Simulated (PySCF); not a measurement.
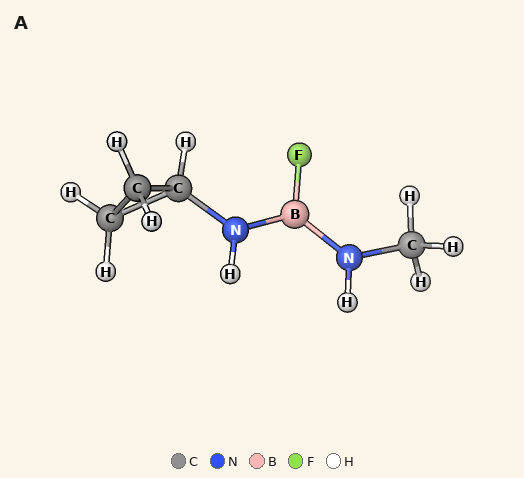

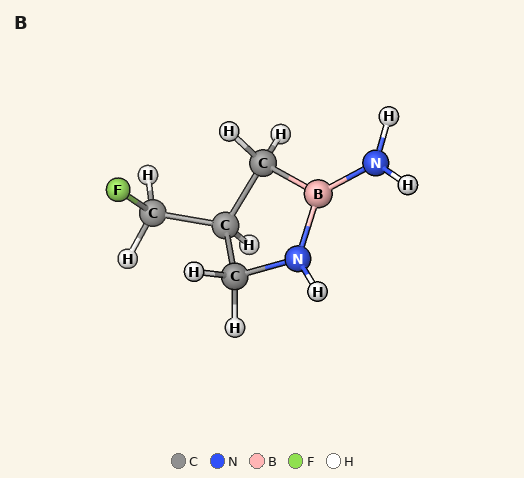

2 stationary structures of one formula. Geometries: GFN2-xTB. Electronic energies: PBE0/pcSseg-1 (PySCF 2.14.0), without zero-point energy. No frequency run is at hand to confirm each as a minimum. Each is one conformer, not always the lowest.

Question: Which is lowest in energy, and by how much?

Answer: A is lowest; B lies 9.2 kcal/mol above it. A is `CNB(F)NC1CC1`, B is `NB1C[C@H](CF)CN1`.

The geometry is semi-empirical. Around B such bond lengths and angles can be off by a tenth of an ångström or more and by several degrees, and values that hang on the shape move with them.

Run times: of two timed runs behind this (PBE0/pcSseg-1 NMR shielding; inputs of 18 atoms), the shorter took 43 s of wall time and the longer 54 s, on one thread of Arm Neoverse N1. The hosts were shared, so the times are rough.
